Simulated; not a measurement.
## SiBi (built on the sites of a database entry of SnSb): converging a phonon calculation

Aim: how dense must the meshes and how high the cutoff be for the phonons of SiBi (built on the sites of a database entry of SnSb)?

Program: an electronic-structure code. Level of theory: DFT LDA, scalar-relativistic, plane waves, PAW. Results are calculated unless marked as measured.

The structure was built from a prototype and need not be the compound's stable phase.

## 1. Set-up

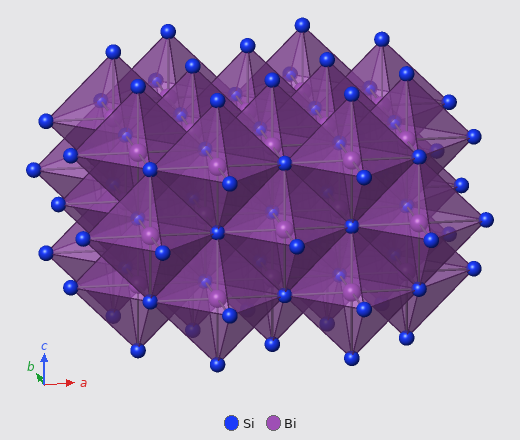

The starting structure, seen slightly off an axis (silicon blue, bismuth purple). 2×2×1 cells are drawn. This picture shows the conventional cell, with its axes. Some periodic images of atoms are drawn too.

## 2. Tight relaxation

Phonons need a cell at rest on their own settings, so the relaxation is repeated with tight tolerances on forces and stress, using the mesh and the filling of the phonon run that follows.

input.yaml

```yaml
crystal:
  lattice:
    - [0.0, 2.8817854488, 2.8817854488]
    - [2.8817854488, 0.0, 2.8817854488]
    - [2.8817854488, 2.8817854488, 0.0]
  atoms:
    - { symbol: Si, position: [0.0, 0.0, 0.0] }
    - { symbol: Bi, position: [0.5, 0.5, 0.5] }
kpoints:
  mp_grid: { grid: [12, 12, 12] }
hamiltonian:
  xc: lda
scf:
  occupations: { method: methfessel_paxton, width: 0.2 }
output:
  forces: true
  stress: true
  eigenvalues: true
  write_density: true
  write_potential: true
  elf: true
  volumetric_format: npy
relax:
  adjacent_minimum: "off"
  f_tol: 0.001
  max_steps: 60
  cell: { stress_tol: 0.01 }
```

Run with:

```
dft run input.yaml --threads 4 --pin off --max-ram 14336MiB --backend cpu --events-out ev --progress --plain --runs-dir out
```

Numbers of over 12 decimals in the logs are rounded to 6 here.

What it wrote:

```text
Engine: dft, aarch64-unknown-linux-gnu
Pseudopotentials: kind: paw
Pseudopotential: Si, paw, valence charge 4, recommended cutoff 420 eV (normal), Si.paw
Pseudopotential: Bi, paw, valence charge 15, recommended cutoff 420 eV (normal), Bi.paw
Functional definition: SPW92
  exchange = slater_x
  correlation = pw_c
Crystal: 2 atoms, lattice volume = 47.865 Å³
Basis set: ecut = 420 eV, 941 PW (Γ)
[...]
--- Relaxed structure (3 steps of the walk, 3 accepted, 1 SCFs on fresh bases) ---
  F+E_penalty+E_count = -12693.75917487 eV   max|allowed force component| = 3.833e-29 eV/Å   (the final SCF, on the basis selected at the relaxed cell)
  cell:  # Å, volume = 47.8332 Å³
    - [0, 2.881154, 2.881154]
    - [2.881154, 0, 2.881154]
    - [2.881154, 2.881154, 0]
  atoms:
    - { symbol: Si, position: [0, 0, 0] }
    - { symbol: Bi, position: [0.5, 0.5, 0.5] }
[key lines of the parts left out:]
SCF converged after 5 iterations
Free energy (F): -12693.759175 eV
Fermi energy:    10.243942 eV
P = ⅓ Tr σ = 0.0001 GPa (0.001 kbar)
```

Run time: 5.2 s. Hardware: 4 threads of Arm Neoverse N1, shared host; peak memory 0.37 GiB.

Little changed from the start: no atom moved by 0.005 Å and no cell edge by 0.1 %.

Numbers from this step:

```yaml
pressure: 9.22e-5 GPa
volume_per_atom: 23.92 Å³
gap_on_the_k_mesh: 0 eV
```

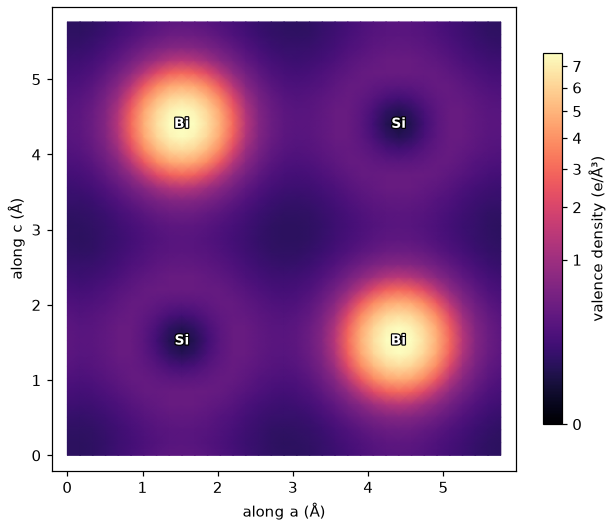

Valence density in the ac plane of the conventional cell at fractional y = 0.000, with atoms of Si and Bi within 0.2 Å of it. It is the smooth field of the valence electrons, not physical close to the nuclei. The map starts off the cell's origin, so that atoms lie inside it. The colour scale is stretched toward low values.

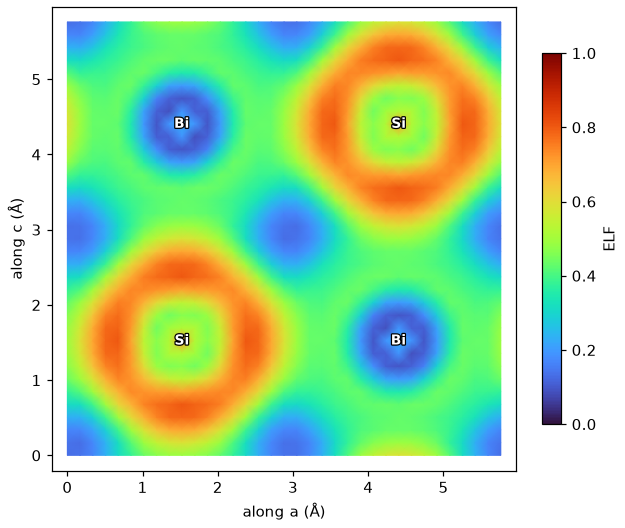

ELF in the ac plane of the conventional cell at fractional y = 0.000, with atoms of Si and Bi within 0.2 Å of it. It is the smooth field of the valence electrons, not physical close to the nuclei. The map starts off the cell's origin, so that atoms lie inside it.

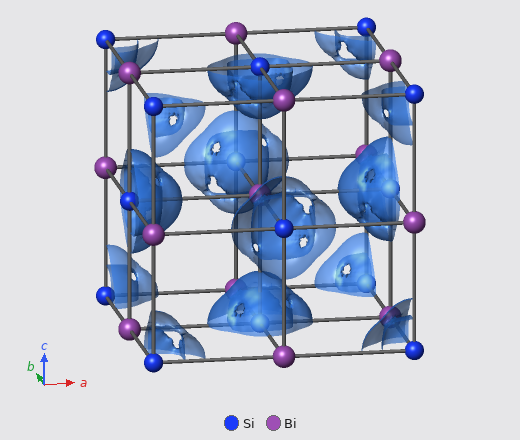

Surface of ELF = 0.72.

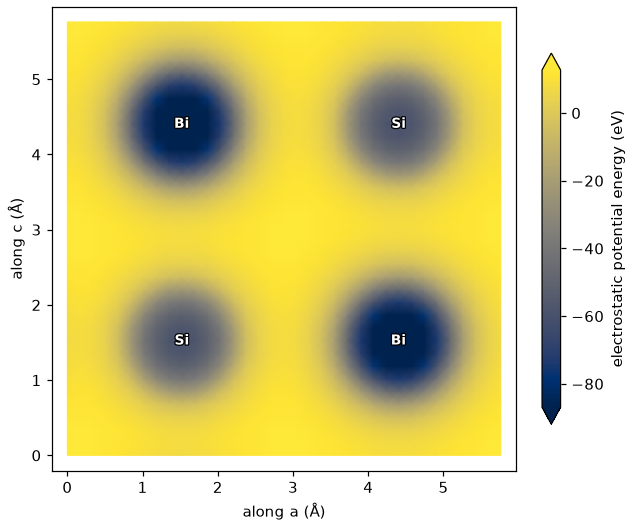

Electrostatic potential energy in the ac plane of the conventional cell at fractional y = 0.000, with atoms of Si and Bi within 0.2 Å of it. With pseudopotentials it is smooth inside the atoms' cores, unlike the true potential. The map starts off the cell's origin, so that atoms lie inside it.

The forces vanish by symmetry and the pressure is 0.000 GPa, within the tolerances set. The cell now holds 23.92 Å³/atom.

## 3. Response at finite wavevector

Stability and thermal properties need the whole zone. Linear response on a 4×4×4 q mesh gives force constants as far as a supercell of that size would.

input.yaml

```yaml
crystal:
  lattice:
    - [0.0, 2.8811536828, 2.8811536828]
    - [2.8811536828, 0.0, 2.8811536828]
    - [2.8811536828, 2.8811536828, 0.0]
  atoms:
    - { symbol: Si, position: [0.0, 0.0, 0.0] }
    - { symbol: Bi, position: [0.5, 0.5, 0.5] }
kpoints:
  mp_grid: { grid: [12, 12, 12] }
hamiltonian:
  xc: lda
scf:
  occupations: { method: methfessel_paxton, width: 0.2 }
output:
  eigenvalues: true
phonons:
  method: dfpt
  qmesh: [4, 4, 4]
  temperatures: { t_max: 1000, t_step: 50 }
  qpath:
    path:
      - [[0.0, 0.0, 0.0], [0.5, 0.0, 0.5], [0.625, 0.25, 0.625]]
      - [[0.375, 0.375, 0.75], [0.0, 0.0, 0.0], [0.5, 0.5, 0.5], [0.5, 0.25, 0.75], [0.5, 0.0, 0.5]]
    npoints: 10
```

What it wrote:

```text
[...]
Crystal: 2 atoms, lattice volume = 47.833 Å³
Basis set: ecut = 420 eV, 941 PW (Γ), exchange–correlation on 60×60×60 points (8 copies of the dense FFT grid, shifted against one another)
Bands: 14, of which v1, the nominal top of the filled ones, is band 10 counted from 1 (9 counted from 0)
Symmetry: 48 space group operations
k-points: 72 of 1728
[...]
SCF iter   1: F=—  HF=-12693.761086 eV  |F-HF|=—  |Δ(HF+E_count)|=         —  Δρ=4.21e-3  dr2=6.02e-3  ethr=1.77e-3  ⟨swp⟩=5.4  Hψ=5567  notcnv=0
[...]
SCF iter   9: F=-12693.759175 eV  HF=-12693.759175 eV  |F-HF|=3.64e-12  |Δ(HF+E_count)|=  4.00e-11  S|Δr|=    0.00e0  Δρ=5.61e-8  dr2=2.00e-12  ethr=1.00e-12  ⟨swp⟩=6.3  Hψ=4499  notcnv=0
SCF 1 converged in 9 iterations: F = -12693.759175 eV  dr2 = 2.00e-12
[...]
phonons: the bands overlap, so this run is a metal and interpolates without the dipole-dipole term. If the crystal is really an insulator or semiconductor, its LO-TO splitting is missing
NSCF: frozen V_eff on 72 k-points
WARN: eigensolver did not converge in 6 slots of this pass, the one above among them; of largest residual over every band (k=5): 1 band(s) unlocked (lowest unlocked band 13, counted from 0; max residual 3.99e-4 eV among the unlocked bands, 3.99e-4 eV over every band); of lowest unlocked band (k=1): band 13
[...]
DFPT response loops at q = (0, 0, 0) (fractional): preconditioner auto → Kerker (q_TF=auto, 2.339 Å⁻¹) (partly filled bands, converged f_vac=0.000); β = 1.00, the filter's whole step (`scf.mixing.beta` (0.50) is not read by the response loops under this deck's `scf.mixing.preconditioner`; to damp them name `kerker` or `kerker_dos`, under which they read `scf.mixing.beta`, and type it under 1.00, their step now; both keys bind the ground state too); Broyden in place of MSR1
[...]
SCF converged after 9 iterations
[...]
Free energy (F): -12693.759175 eV
[...]
Internal energy: -12693.758928 eV  (E = F + TS)
E sigma→0 (E₀):  -12693.759113 eV
Entropy (-TS):   -0.000248 eV (-0.124 meV/atom)
Fermi energy:    10.243942 eV
[...]
--- Band table (eV; the first three rows and the last of 72) ---
  k-point 0: bands = [... 6 lower, 7.5535, 9.5233, 9.5233, 9.5233, 15.1529, 15.1529, 15.1529, 15.7286]
  k-point 1: bands = [... 6 lower, 6.8868, 9.5298, 9.5298, 9.9664, 14.6366, 14.6366, 14.7253, 15.7096]
  k-point 2: bands = [... 6 lower, 5.6425, 9.5611, 9.5611, 10.5512, 13.6859, 13.6859, 13.9647, 15.8716]
  k-point 71: bands = [... 6 lower, 3.0247, 5.4430, 5.4430, 11.5768, 11.7652, 15.9600, 15.9600, 18.8669]
--- Phonons (Γ-DFPT): 2 representative perturbations + reference (Σ response iterations 6) ---
  ASR residual: 9.573e-5 → 0.000e0 eV/Å²; symmetrization residual: 5.342e-6 eV/Å²
  ASR residual per site (eV/Å²): 6.13e-6 9.57e-5
  Γ frequencies (cm⁻¹): 0.00 0.00 0.00 140.23 140.23 140.23
--- Phonons (arbitrary-q DFPT): 8 irreducible q on the 4×4×4 mesh ---
  q = [0.0000, 0.0000, 0.0000] (star 1, of the zone-centre solve; hermiticity 5.97e-6, symmetrization 3.43e-12): -0.00 -0.00 -0.00 140.23 140.23 140.23
  q = [0.0000, 0.0000, 0.2500] (star 8, 2 solved perturbations on 936 of 1728 k-point pairs; hermiticity 1.89e-6, symmetrization 5.95e-13): 52.78 52.78 69.58 162.40 162.40 204.53
[...]
q = [0.0000, 0.2500, 0.2500] (star 6, 4 solved perturbations in 1608 linear systems a pass and spin channel, the states on 510 of 1728 k-point pairs; hermiticity 1.32e-6, symmetrization 2.51e-13): 29.20 29.20 84.42 132.72 132.72 223.51
[...]
sum rule: each row above includes the acoustic sum rule's correction from the zone centre's row sums; it moved no ω² by more than (0.35 cm⁻¹)²
  mesh force constants: q→R imaginary residual 3.79e-18; ASR residual 9.573e-5 → 0.000e0 eV/Å²; symmetrization residual 3.553e-15 eV/Å²
  interpolated dispersion: 62 rows × 6 modes
  density of states and harmonic sums: on the 20×20×20 q-mesh, interpolated from the force constants of a 4×4×4 supercell (no non-analytic term)
  largest difference from the sums on the solved wave vectors: F 1.14e-2 eV, S 1.54e-5 and C_V 4.01e-6 eV/K
  zero-point energy: 0.047413 eV/cell   skipped modes (ω ≤ 0): 3   left out of the sums: 6.25e-5 of the cell's modes: C_V's classical limit lies that fraction below 3 k_B per atom; for a crystal, a wire or a layer, F and S can be off by more, and a phonons.interpolated_qmesh denser along its periods is the remedy for the sampling
```

It took 6.9 min on 4 threads; peak memory 2.9 GiB; 27 min of CPU time.

Numbers from this step:

```yaml
sum_rule_residual_before_enforcement: 9.57e-5 eV/Å²
lowest_frequency_on_the_path: 0 cm⁻¹
point_group: m-3m
highest_frequency_on_the_path_or_at_a_solved_wavevector: 260.6 cm⁻¹
mean_frequency: 127.5 cm⁻¹
debye_temperature_second_moment: 268 K
logarithmic_mean_frequency: 107.6 cm⁻¹
highest_optical_mode_at_the_zone_centre_no_lo_to_term: 140.2 cm⁻¹
lowest_optical_zone_centre_mode: 140.2 cm⁻¹
lowest_mode_on_the_q_mesh_acoustic_modes_at_gamma_apart: 28.81 cm⁻¹
zero_point_energy_per_atom: 23.71 meV
heat_capacity_at_300_k: 23.99 J/(mol atoms K)
vibrational_entropy_at_300_k: 41.93 J/(mol atoms K)
edges_of_the_widest_gap_between_branches_on_path_and_mesh: 99.4, 126.1 cm⁻¹
```

Frequencies (cm⁻¹) solved at each irreducible wavevector; negative means imaginary. Frequencies by wavevector, by row:

| q in reciprocal lattice units | star | mode 1 | mode 2 | mode 3 | mode 4 | mode 5 | mode 6 |
| --- | --- | --- | --- | --- | --- | --- | --- |
| 0 0 0 | 1 | 0 | 0 | 0 | 140.2 | 140.2 | 140.2 |
| 0 0 0.25 | 8 | 52.8 | 52.8 | 69.6 | 162.4 | 162.4 | 204.5 |
| 0 0 -0.5 | 4 | 79.8 | 79.8 | 99.4 | 221.8 | 221.8 | 260.6 |
| 0 0.25 0.25 | 6 | 29.2 | 29.2 | 84.4 | 132.7 | 132.7 | 223.5 |
| 0 0.25 -0.5 | 24 | 62.6 | 68.7 | 75 | 190.5 | 194.2 | 209.5 |
| 0 0.25 -0.25 | 12 | 48 | 78.8 | 89.3 | 160.3 | 212.6 | 233.7 |
| 0 -0.5 -0.5 | 3 | 28.8 | 28.8 | 51.8 | 127.8 | 127.8 | 181.8 |
| 0.25 -0.5 -0.25 | 6 | 48.2 | 48.2 | 79.3 | 174.4 | 174.4 | 212.9 |

Interpolated from a 4×4×4 q mesh. Phonon branches along the path, in cm⁻¹:

| point | branch 1 | branch 2 | branch 3 | branch 4 | branch 5 | branch 6 |
| --- | --- | --- | --- | --- | --- | --- |
| Γ | 0 | 0 | 0 | 140 | 140 | 140 |
| X | 29 | 29 | 52 | 128 | 128 | 182 |
| U | 46 | 64 | 70 | 176 | 189 | 195 |
| jump to K | 46 | 64 | 70 | 176 | 189 | 195 |
| Γ | 0 | 0 | 0 | 140 | 140 | 140 |
| L | 80 | 80 | 99 | 222 | 222 | 261 |
| W | 48 | 48 | 79 | 174 | 174 | 213 |
| X | 29 | 29 | 52 | 128 | 128 | 182 |

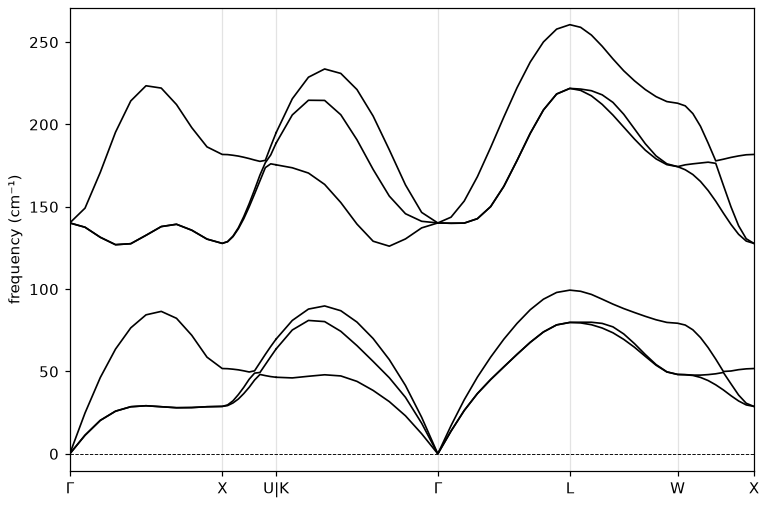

Phonon branches along the path.

Symmetry leaves 8 wavevectors to solve. The lowest mode among them, the acoustic zeros apart, lies at q = (0, -0.5, -0.5) and is real, 28.8 cm⁻¹.

## 4. Another q mesh, q mesh 2×2×2

The q mesh is changed to 2×2×2, to see how far the force constants must reach.

Edit input.yaml of step 3 so:

```diff
@@ -18,3 +18,3 @@
   method: dfpt
-  qmesh: [4, 4, 4]
+  qmesh: [2, 2, 2]
   temperatures: { t_max: 1000, t_step: 50 }
```

What it wrote:

```text
[...]
Crystal: 2 atoms, lattice volume = 47.833 Å³
Basis set: ecut = 420 eV, 941 PW (Γ), exchange–correlation on 60×60×60 points (8 copies of the dense FFT grid, shifted against one another)
Bands: 14, of which v1, the nominal top of the filled ones, is band 10 counted from 1 (9 counted from 0)
Symmetry: 48 space group operations
k-points: 72 of 1728
[...]
SCF iter   1: F=—  HF=-12693.761086 eV  |F-HF|=—  |Δ(HF+E_count)|=         —  Δρ=4.21e-3  dr2=6.02e-3  ethr=1.77e-3  ⟨swp⟩=5.4  Hψ=5567  notcnv=0
[...]
SCF iter   9: F=-12693.759175 eV  HF=-12693.759175 eV  |F-HF|=3.64e-12  |Δ(HF+E_count)|=  4.00e-11  S|Δr|=    0.00e0  Δρ=5.61e-8  dr2=2.00e-12  ethr=1.00e-12  ⟨swp⟩=6.3  Hψ=4499  notcnv=0
SCF 1 converged in 9 iterations: F = -12693.759175 eV  dr2 = 2.00e-12
[...]
SCF converged after 9 iterations
[...]
Free energy (F): -12693.759175 eV
[...]
Internal energy: -12693.758928 eV  (E = F + TS)
E sigma→0 (E₀):  -12693.759113 eV
Entropy (-TS):   -0.000248 eV (-0.124 meV/atom)
Fermi energy:    10.243942 eV
[...]
--- Band table (eV; the first three rows and the last of 72) ---
  k-point 0: bands = [... 6 lower, 7.5535, 9.5233, 9.5233, 9.5233, 15.1529, 15.1529, 15.1529, 15.7286]
  k-point 1: bands = [... 6 lower, 6.8868, 9.5298, 9.5298, 9.9664, 14.6366, 14.6366, 14.7253, 15.7096]
  k-point 2: bands = [... 6 lower, 5.6425, 9.5611, 9.5611, 10.5512, 13.6859, 13.6859, 13.9647, 15.8716]
  k-point 71: bands = [... 6 lower, 3.0247, 5.4430, 5.4430, 11.5768, 11.7652, 15.9600, 15.9600, 18.8669]
[...]
ASR residual: 9.573e-5 → 0.000e0 eV/Å²; symmetrization residual: 5.342e-6 eV/Å²
  ASR residual per site (eV/Å²): 6.13e-6 9.57e-5
  Γ frequencies (cm⁻¹): 0.00 0.00 0.00 140.23 140.23 140.23
--- Phonons (arbitrary-q DFPT): 3 irreducible q on the 2×2×2 mesh ---
[...]
interpolated dispersion: 62 rows × 6 modes
[...]
```

Run time: 63 s. Hardware: 4 threads; peak memory 1 GiB; 4 min of CPU time.

This step gave:

- mean frequency: 130.6 cm⁻¹
- Debye temperature (second moment): 271 K
- logarithmic mean frequency: 113 cm⁻¹
- zero-point energy per atom: 24.29 meV
- heat capacity at 300 K: 23.96 J/(mol atoms K)
- vibrational entropy at 300 K: 40.73 J/(mol atoms K)
- edges of the widest gap between branches, on path and mesh: 99.4, 127.8 cm⁻¹

Frequencies (cm⁻¹) solved at each irreducible wavevector; negative means imaginary. Frequencies by wavevector, by row:

| q in reciprocal lattice units | star | mode 1 | mode 2 | mode 3 | mode 4 | mode 5 | mode 6 |
| --- | --- | --- | --- | --- | --- | --- | --- |
| 0 0 0 | 1 | 0 | 0 | 0 | 140.2 | 140.2 | 140.2 |
| 0 0 -0.5 | 4 | 79.8 | 79.8 | 99.4 | 221.8 | 221.8 | 260.6 |
| 0 -0.5 -0.5 | 3 | 28.8 | 28.8 | 51.8 | 127.8 | 127.8 | 181.8 |

Interpolated from a 2×2×2 q mesh, rough between the solved points. Phonon branches along the path, in cm⁻¹:

| point | branch 1 | branch 2 | branch 3 | branch 4 | branch 5 | branch 6 |
| --- | --- | --- | --- | --- | --- | --- |
| Γ | 0 | 0 | 0 | 140 | 140 | 140 |
| X | 29 | 29 | 52 | 128 | 128 | 182 |
| U | 55 | 66 | 67 | 162 | 180 | 199 |
| jump to K | 55 | 66 | 67 | 162 | 180 | 199 |
| Γ | 0 | 0 | 0 | 140 | 140 | 140 |
| L | 80 | 80 | 99 | 222 | 222 | 261 |
| W | 62 | 64 | 64 | 164 | 190 | 190 |
| X | 29 | 29 | 52 | 128 | 128 | 182 |

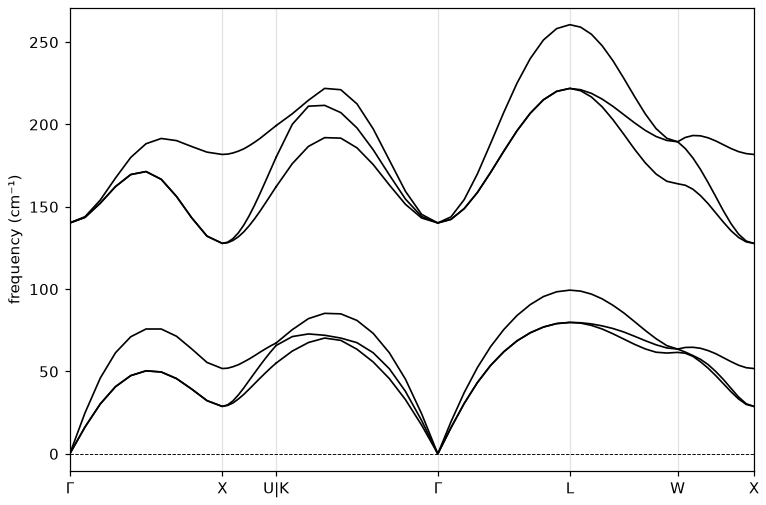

Phonon branches along the path.

The mean frequency is 130.6 cm⁻¹, +3.1 cm⁻¹ against the base run.

The highest branch reaches 261 cm⁻¹ on this path, at L. No branch goes imaginary on this path.

## 5. Another q mesh, q mesh 3×3×3

The q mesh is changed to 3×3×3, to see how far the force constants must reach.

Edit input.yaml of step 4 so:

```diff
@@ -18,3 +18,3 @@
   method: dfpt
-  qmesh: [2, 2, 2]
+  qmesh: [3, 3, 3]
   temperatures: { t_max: 1000, t_step: 50 }
```

What it wrote:

```text
[...]
Crystal: 2 atoms, lattice volume = 47.833 Å³
Basis set: ecut = 420 eV, 941 PW (Γ), exchange–correlation on 60×60×60 points (8 copies of the dense FFT grid, shifted against one another)
Bands: 14, of which v1, the nominal top of the filled ones, is band 10 counted from 1 (9 counted from 0)
Symmetry: 48 space group operations
k-points: 72 of 1728
[...]
interpolated dispersion: 62 rows × 6 modes
[...]
zero-point energy: 0.047204 eV/cell   skipped modes (ω ≤ 0): 27, of them read as no rigid motion or as one in doubt: 24 (5.053e-2 modes/cell left out, lowest -17.77 cm⁻¹)   left out of the sums: 8.48e-3 of the cell's modes: C_V's classical limit lies that fraction below 3 k_B per atom; for a crystal, a wire or a layer, F and S can be off by more, and a phonons.interpolated_qmesh denser along its periods is the remedy for the sampling
[key lines of the parts left out:]
SCF converged after 9 iterations
Free energy (F): -12693.759175 eV
Fermi energy:    10.243942 eV
```

Run time: 3 min. Hardware: 4 threads; peak memory 1.7 GiB.

## 6. Another q mesh, q mesh 6×6×6

The q mesh is changed to 6×6×6, to see how far the force constants must reach.

Edit input.yaml of step 5 so:

```diff
@@ -18,3 +18,3 @@
   method: dfpt
-  qmesh: [3, 3, 3]
+  qmesh: [6, 6, 6]
   temperatures: { t_max: 1000, t_step: 50 }
```

What it wrote:

```text
[...]
Crystal: 2 atoms, lattice volume = 47.833 Å³
Basis set: ecut = 420 eV, 941 PW (Γ), exchange–correlation on 60×60×60 points (8 copies of the dense FFT grid, shifted against one another)
Bands: 14, of which v1, the nominal top of the filled ones, is band 10 counted from 1 (9 counted from 0)
Symmetry: 48 space group operations
k-points: 72 of 1728
[...]
k-point 71: bands = [... 6 lower, 3.0247, 5.4430, 5.4430, 11.5768, 11.7652, 15.9600, 15.9600, 18.8669]
[...]
ASR residual: 9.573e-5 → 0.000e0 eV/Å²; symmetrization residual: 5.342e-6 eV/Å²
  ASR residual per site (eV/Å²): 6.13e-6 9.57e-5
  Γ frequencies (cm⁻¹): 0.00 0.00 0.00 140.23 140.23 140.23
--- Phonons (arbitrary-q DFPT): 16 irreducible q on the 6×6×6 mesh ---
[...]
interpolated dispersion: 62 rows × 6 modes
[...]
[key lines of the parts left out:]
SCF converged after 9 iterations
Free energy (F): -12693.759175 eV
Fermi energy:    10.243942 eV
```

Run time: 22 min. Hardware: 4 threads; peak memory 3 GiB.

The mean frequency is 127.6 cm⁻¹, +0.1 cm⁻¹ against the base run.

(Continued in part 2 of 3.)

[Logs are printed without paths, hosts, clocks, repeated set-up lines and the standing remarks that a program may print on its own settings, such as how far it seeks lower states.]

[Hosts, paths, dates, database ids (printed as entryN), source tags and the programs' standing remarks are cut or masked in the printed files.]
